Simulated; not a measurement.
**Run report: MgPd, single-point calculation**

MgPd (slab, 6 atoms in the cell), computed with DFT, RPBE, all-electron LAPW, no spin polarisation.

Figures and captions count atoms from 1; the log counts them from 0 in places.

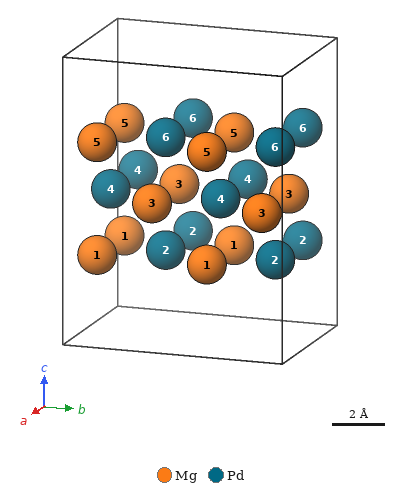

*The structure as given in the input (spheres-only view of the 2 × 2 repeat of the cell, with the vacuum cut short, seen slightly off an axis; atoms are numbered from 1 in the order of the input).*

The input:
```yaml
crystal:
  lattice:
    - [3.1872684232, 0.0, 0.0]
    - [0.0, 4.5074782311, 0.0]
    - [0.0, 0.0, 20.5075]
  atoms:
    - { symbol: Mg, position: [0.75, 0.25, 0.3901017132] }
    - { symbol: Pd, position: [0.25, 0.75, 0.3901017132] }
    - { symbol: Mg, position: [0.75, 0.75, 0.5] }
    - { symbol: Pd, position: [0.25, 0.25, 0.5] }
    - { symbol: Mg, position: [0.75, 0.25, 0.6098982868] }
    - { symbol: Pd, position: [0.25, 0.75, 0.6098982868] }
kpoints:
  mp_grid: { grid: [10, 7, 1] }
scf:
  occupations: { method: fermi_dirac, width: 0.1 }
  n_extra_bands: 16
  algorithm: direct_min
hamiltonian:
  xc: rpbe
  pseudopotentials: { kind: all_electron, lapw: { basis_error: 0.001 } }
output:
  forces: true
  stress: true
  eigenvalues: true
  populations: true
efield:
  axis: 3
  amplitude: 0
  dipole_correction: true
```

Run on 2 threads of Arm Neoverse V1, 24 GiB of memory available, shared host.

Launch command:
```bash
dft run input.yaml --threads 2 --pin off --max-ram 5120MiB --backend cpu --events-out ev --progress --plain --runs-dir out
```

What the program printed:
```
Mg: projections on atomic orbitals take those of the free atom 1s2 2s2 2p6 3s2, of charge +0.00 (hamiltonian.pseudopotentials.projection_atoms)
Pd: projections on atomic orbitals take those of the free atom 1s2 2s2 2p6 3s2 3p6 3d10 4s2 4p6 4d10, of charge +0.00 (hamiltonian.pseudopotentials.projection_atoms)
LAPW: plane waves up to 7.489 Å⁻¹, error target 1.0e-3 eV per atom; small_component_spin mean_spin; Mg in spheres of 1.244 Å, 10 of its electrons in bands, Dirac shells []; Pd in spheres of 1.517 Å, 18 of its electrons in bands, Dirac shells [] (how accurate: hamiltonian.pseudopotentials.lapw.basis_error, Limitations)
scf.n_extra_bands = 16 over 42 filled bands (N_el = 84.0): the run solves 58 bands
Engine: dft, aarch64-unknown-linux-gnu
Pseudopotentials: kind: all_electron
Pseudopotential: Mg, LAPW, valence charge 10, lapw/all_electron/scalar/gaussian/Mg, Koelling and Harmon's equation, gaussian nucleus
Pseudopotential: Pd, LAPW, valence charge 18, lapw/all_electron/scalar/gaussian/Pd, Koelling and Harmon's equation, gaussian nucleus
Functional definition: RPBE
  parameter kappa = 0.804
  parameter beta = 0.06672455060314922
  exchange = rpbe_x(kappa = kappa, mu = beta*pi^2/3)
  correlation = pbe_c(beta = beta)
Crystal: 6 atoms, lattice volume = 294.622 Å³
Basis set: ecut = 213.70382312795692 eV, 2117 PW (Γ), exchange–correlation at level 2
Bands: 58, of which v1, the nominal top of the filled ones, is band 42 counted from 1 (41 counted from 0)
Symmetry: 4 space group operations
k-points: 24 of 70
Non-local potential: Mg, projectors of the file, none
Non-local potential: Pd, projectors of the file, none
Initial density: superposition of atomic densities (neutral atoms: chi_scale 0, normalization atom)
Initial wavefunctions: plane waves of lowest kinetic energy (no species holds an atomic orbital)
Functional: x = rpbe, c = pbe(β = 0.06672455060314922)
iter 1 solved again at ethr=4.12e-3 eV; its pass at ethr=1.00e-1 eV (dr2=3.46e0 eV) is discarded
SCF iter   1: F=—  HF=-428312.723616 eV  |F-HF|=—  |Δ(HF+E_count)|=         —  Δρ=2.70e-2  dr2=3.49e0  ethr=4.12e-3  p=0.000 e·Å  D=1.20e-15 V/Å  ΔV_dip=-0.00 eV  dr2_dipole=6.80e-13  V_vac-E_F(+/−)=3.95/3.95 eV  ⟨swp⟩=2.8  Hψ=9148  notcnv=0
efield: sawtooth ramp at fractional position 0.9500 (placed from the atoms, in the widest stretch of the axis that holds none; the zero of the levels goes with the place), width 0.1000; the density the first Hamiltonian is built on has a dipole p = 0.000 e·Å; the dipole correction subtracts the counter field D = 1.62e-14 V/Å, which shifts the + side's vacuum level by -0.00 eV against the − side's; the planar-averaged density in the ramp window peaks in size at 8.7e-7 e/Å³
preconditioner: auto → LDOS  [metal: Δε(μ)=0.059 eV  Ē_g=7.304 eV  σ=0.100 eV  W_gap=0.15  n_scr=50 (ndim 8)  ℏωp=13.0 eV  f_vac=0.597  D(μ)=3.34/eV (n_scr^D=14)  β→1.0]
SCF iter   2: F=—  HF=-428310.606240 eV  |F-HF|=—  |Δ(HF+E_count)|=    2.12e0  Δρ=1.27e-2  dr2=5.52e0  ethr=4.12e-3  p=0.004 e·Å  D=2.63e-3 V/Å  ΔV_dip=-0.05 eV  dr2_dipole=2.93e-3  V_vac-E_F(+/−)=5.42/5.47 eV  ⟨swp⟩=3.2  Hψ=4740  notcnv=0
iter 3 solved again at ethr=2.53e-4 eV; its pass at ethr=4.12e-3 eV (dr2=2.12e-1 eV) is discarded
SCF iter   3: F=—  HF=-428308.503998 eV  |F-HF|=—  |Δ(HF+E_count)|=    2.10e0  Δρ=4.38e-3  dr2=2.14e-1  ethr=2.53e-4  p=-0.003 e·Å  D=-1.83e-3 V/Å  ΔV_dip=0.04 eV  dr2_dipole=2.93e-3  V_vac-E_F(+/−)=4.34/4.30 eV  ⟨swp⟩=2.0  Hψ=7042  notcnv=0
SCF iter   4: F=—  HF=-428308.400930 eV  |F-HF|=—  |Δ(HF+E_count)|=         —  Δρ=1.12e-3  dr2=2.11e-2  ethr=2.53e-4  p=-0.001 e·Å  D=-4.33e-4 V/Å  ΔV_dip=0.01 eV  dr2_dipole=1.39e-4  V_vac-E_F(+/−)=4.01/4.00 eV  ⟨swp⟩=2.2  Hψ=4073  notcnv=0
the basis was enlarged: its passes take 761.3 KiB over the memory plan, 2 of 2 planned eigensolver slots
SCF iter   5: F=—  HF=-428308.389972 eV  |F-HF|=—  |Δ(HF+E_count)|=   1.10e-2  Δρ=3.24e-4  dr2=3.12e-3  ethr=2.52e-5  p=0.000 e·Å  D=1.56e-4 V/Å  ΔV_dip=-0.00 eV  dr2_dipole=2.28e-5  V_vac-E_F(+/−)=4.12/4.12 eV  ⟨swp⟩=3.0  Hψ=3772  notcnv=0
SCF iter   6: F=—  HF=-428308.389469 eV  |F-HF|=—  |Δ(HF+E_count)|=   5.03e-4  Δρ=6.37e-5  dr2=3.21e-5  ethr=3.72e-6  p=-0.000 e·Å  D=-3.61e-6 V/Å  ΔV_dip=0.00 eV  dr2_dipole=1.01e-6  V_vac-E_F(+/−)=4.11/4.11 eV  ⟨swp⟩=2.0  Hψ=3727  notcnv=0
SCF iter   7: F=—  HF=-428308.389435 eV  |F-HF|=—  |Δ(HF+E_count)|=   3.41e-5  Δρ=1.04e-5  dr2=1.77e-6  ethr=3.82e-8  p=-0.000 e·Å  D=-9.66e-6 V/Å  ΔV_dip=0.00 eV  dr2_dipole=5.51e-11  V_vac-E_F(+/−)=4.11/4.11 eV  ⟨swp⟩=2.9  Hψ=3777  notcnv=0
SCF iter   8: F=-428308.389434 eV  HF=-428308.389434 eV  |F-HF|=7.05e-8  |Δ(HF+E_count)|=   8.02e-7  Δρ=1.67e-6  dr2=2.86e-8  ethr=2.11e-9  p=-0.000 e·Å  D=-2.49e-6 V/Å  ΔV_dip=0.00 eV  dr2_dipole=6.10e-11  V_vac-E_F(+/−)=4.10/4.10 eV  ⟨swp⟩=2.5  Hψ=3747  notcnv=0
SCF 1 converged in 8 iterations: F = -428308.389434 eV  dr2 = 2.86e-8
```

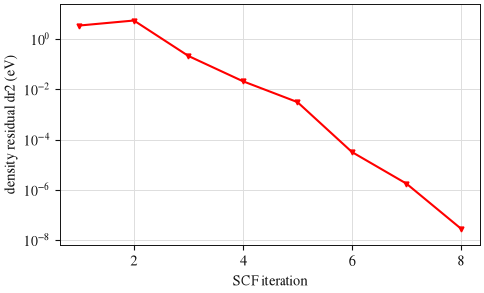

*Convergence of the self-consistent field: density residual dr2 against the SCF iteration.*

The residual falls almost steadily, with no more than small rises.

```
SCF converged after 8 iterations
Stability not checked: this state was not tested for a lower state beside it, because a direct minimisation reached the state, and no test of it is asked (direct_minimisation; see scf.lower_state_search)
Free energy (F): -428308.389434 eV
Harris-Foulkes:  -428308.389434 eV  (|F-HF|=7.05e-8)
Internal energy: -428308.308902 eV  (E = F + TS)
E sigma→0 (E₀):  -428308.349168 eV
Entropy (-TS):   -0.080532 eV (-13.422 meV/atom)
Fermi energy:    1.928709 eV
Dipole field:    D = -0.000002 V/Å  (p = -0.000004 e·Å, saw-weighted, corrected)
Work function:   Φ+ = 4.1047 eV   Φ− = 4.1047 eV
Levels:          The Fermi level and band energies are counted from a zero that moves with the ramp; work functions are not
--- Per-component energies (eV) ---
  E_band       = -2549.707969
  E_kinetic    = 446301.526247
  E_xc         = -13146.164576
  E_efield     = 0.000000  (sawtooth field / dipole correction)
  E_electrostatic = -861463.670573  (all electrons and nuclei)
  E_smearing   = -0.080532  (= −TS)
  E_closure    = 0.000000  (closes the sum)
  E_atoms      = -428292.581369  (free atoms, spherical and without spin; not in F)
  Σ components = -428308.389434   (vs F -428308.389434, Δ=0.00e0)
  Basis errors (estimates in eV, not in F): energy 3.6e-4 per atom: plane waves 3.2e-4 (1.8e-4 summed), levels above the bands 2.3e-37, relativity 5.4e-8, radial functions 4.1e-5, core shells 3.7e-7; eigenvalues (radial functions only) 1.7e-6; not estimated: angular momenta, meshes, grids; target (lapw.basis_error) 1.0e-3; muffin-tin radii Mg 1.244 Å, Pd 1.517 Å
--- Forces (eV/Å), atoms counted from 1 ---
  atom   1  Mg     0.00000000     0.00000000    -0.30172562
  atom   2  Pd     0.00000000     0.00000000     0.30008271
  atom   3  Mg     0.00000000     0.00000000     0.00001054
  atom   4  Pd     0.00000000     0.00000000    -0.00001581
  atom   5  Mg     0.00000000     0.00000000     0.30173751
  atom   6  Pd     0.00000000     0.00000000    -0.30010568
  max |Σ_I F_I| component: 1.63e-5 eV/Å
--- Stress (GPa, compression-positive) ---
       -0.714871       0.000000       0.000000
        0.000000       0.083077       0.000000
        0.000000       0.000000       0.005308
  P = ⅓ Tr σ = -0.2088 GPa (-2.088 kbar)
--- Band table (eV; the first three rows and the last of 24) ---
  k-point 0: bands = ["-82.3836", "-82.0094", "-82.0094", "-73.8241", "-73.8241", "-73.4311", "-48.1396", "-48.1312", "-48.1220", "-47.8228", "-47.8221", "-47.7590", "-47.7589", "-47.6971", "-47.6968", "-40.4347", "-40.4340", "-40.3858", "-40.3856", "-40.3826", "-40.3825", "-40.0154", "-40.0044", "-40.0035", "-4.8696", "-3.2628", "-2.4249", "-1.8038", "-1.5738", "-1.3800", "-1.2954", "-0.6685", "-0.4899", "-0.4848", "-0.2453", "-0.1081", "-0.0724", "0.0464", "0.1344", "0.2446", "0.3203", "0.8180", "2.1184", "2.6961", "4.6863", "5.2143", "5.8926", "5.9159", "6.7700", "6.7712", "7.0782", "8.2171", "8.2938", "8.7488", "9.4188", "9.7058", "11.0155", "11.0300"]
  k-point 1: bands = ["-82.3836", "-82.0094", "-82.0094", "-73.8241", "-73.8241", "-73.4311", "-48.1396", "-48.1312", "-48.1220", "-47.8226", "-47.8222", "-47.7589", "-47.7589", "-47.6970", "-47.6969", "-40.4347", "-40.4340", "-40.3858", "-40.3857", "-40.3829", "-40.3828", "-40.0156", "-40.0044", "-40.0035", "-4.7092", "-3.1214", "-2.3118", "-1.8094", "-1.5556", "-1.4257", "-1.2782", "-0.7697", "-0.5038", "-0.4990", "-0.2827", "-0.1421", "-0.0467", "-0.0040", "0.1772", "0.1857", "0.2378", "1.0022", "1.8699", "2.4192", "3.6060", "5.4901", "5.8663", "6.0503", "6.5204", "7.2351", "7.9048", "8.3295", "8.4605", "8.6208", "9.5690", "9.9105", "10.6300", "11.0125"]
  k-point 2: bands = ["-82.3836", "-82.0094", "-82.0094", "-73.8242", "-73.8241", "-73.4311", "-48.1398", "-48.1311", "-48.1219", "-47.8223", "-47.8221", "-47.7589", "-47.7589", "-47.6971", "-47.6967", "-40.4347", "-40.4340", "-40.3860", "-40.3858", "-40.3835", "-40.3834", "-40.0162", "-40.0045", "-40.0035", "-4.2454", "-2.7448", "-2.1303", "-1.8645", "-1.4824", "-1.4818", "-1.2355", "-0.9176", "-0.5421", "-0.5184", "-0.4526", "-0.2925", "-0.0683", "-0.0197", "0.0140", "0.2146", "0.2512", "0.6441", "1.5057", "2.0856", "3.2687", "4.4004", "5.9461", "6.5076", "6.7429", "7.0679", "8.6396", "8.7329", "8.8309", "9.2755", "9.5969", "9.9967", "10.1707", "10.5060"]
  k-point 23: bands = ["-82.3814", "-82.0072", "-82.0072", "-73.8232", "-73.8231", "-73.4301", "-48.1737", "-48.1362", "-48.1185", "-47.8192", "-47.8184", "-47.8010", "-47.8008", "-47.6934", "-47.6932", "-40.4331", "-40.4328", "-40.4025", "-40.4020", "-40.3816", "-40.3815", "-40.0213", "-40.0143", "-40.0021", "-2.4088", "-2.3085", "-1.7993", "-1.4237", "-1.2398", "-0.9681", "-0.9653", "-0.7558", "-0.5405", "-0.5292", "-0.3780", "-0.2855", "-0.2384", "0.4021", "0.6468", "1.6734", "1.9930", "2.1043", "2.4589", "2.4770", "2.7769", "4.6904", "5.5963", "6.0574", "6.1764", "6.5859", "7.8695", "8.1946", "8.3909", "9.1511", "9.6116", "10.2374", "10.2569", "10.9872"]
--- Löwdin populations: 6 sites ---
  site symbol       q [e]
     0     Mg     11.4666
     1     Pd     45.7391
     2     Mg     11.4034
     3     Pd     45.7472
     4     Mg     11.4666
     5     Pd     45.7391
  spilling = 0.014012 (of n_electrons = 174.000000)
```

File populations.tsv:
```
# site	symbol	l	j	q
# orbitals = lowdin
# n_electrons = 174.000000
# spilling = 0.014012
# projection_atom_Mg: 1s2 2s2 2p6 3s2
# projection_atom_Pd: 1s2 2s2 2p6 3s2 3p6 3d10 4s2 4p6 4d10
0	Mg	0_1S	-	1.999981
0	Mg	0_2S	-	1.997925
0	Mg	0_3S	-	1.468952
0	Mg	1_2P	-	5.999717
1	Pd	0_1S	-	2.000000
1	Pd	0_2S	-	1.999996
1	Pd	0_3S	-	1.999934
1	Pd	0_4S	-	1.998798
1	Pd	1_2P	-	6.000000
1	Pd	1_3P	-	5.999992
1	Pd	1_4P	-	5.998600
1	Pd	2_3D	-	9.999998
1	Pd	2_4D	-	9.741732
2	Mg	0_1S	-	1.999967
2	Mg	0_2S	-	1.996404
2	Mg	0_3S	-	1.407309
2	Mg	1_2P	-	5.999679
3	Pd	0_1S	-	2.000000
3	Pd	0_2S	-	1.999995
3	Pd	0_3S	-	1.999924
3	Pd	0_4S	-	1.998634
3	Pd	1_2P	-	6.000000
3	Pd	1_3P	-	5.999992
3	Pd	1_4P	-	5.998479
3	Pd	2_3D	-	9.999998
3	Pd	2_4D	-	9.750194
4	Mg	0_1S	-	1.999981
4	Mg	0_2S	-	1.997925
4	Mg	0_3S	-	1.468952
4	Mg	1_2P	-	5.999717
5	Pd	0_1S	-	2.000000
5	Pd	0_2S	-	1.999996
5	Pd	0_3S	-	1.999934
5	Pd	0_4S	-	1.998798
5	Pd	1_2P	-	6.000000
5	Pd	1_3P	-	5.999992
5	Pd	1_4P	-	5.998600
5	Pd	2_3D	-	9.999998
5	Pd	2_4D	-	9.741732
```

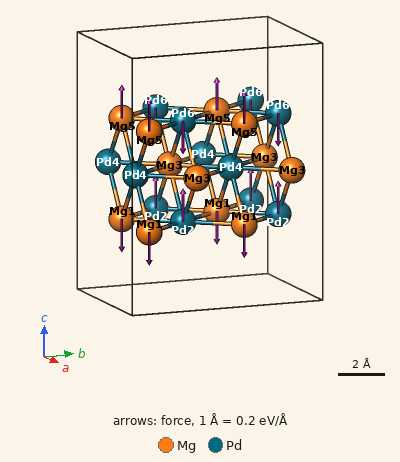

*Forces on the atoms as pink arrows (ball-and-stick view of the 2 × 2 repeat of the cell, with the vacuum cut short, seen slightly off an axis; atoms are numbered from 1 in the order of the input).*

The largest act on Mg1, Mg5 (0.30 eV/Å); Pd2, Pd6 (0.30 eV/Å). The geometry is not a stationary point of this energy.

Key numbers:

| quantity | value |
| --- | --- |
| outcome | converged |
| electrons in bands (core shells apart) | 84 |
| free energy | −428308.3894 eV |
| Fermi energy | 1.929 eV |
| largest force (length of the vector) | 0.302 eV/Å |
| wall time | 3.1 min (CPU time 6.1 min) |
| peak memory | 0.99 GiB |

Remarks:

Settings chosen away from the usual ones: scf.n_extra_bands = 16, hamiltonian.xc = "rpbe", scf.algorithm = "direct_min".
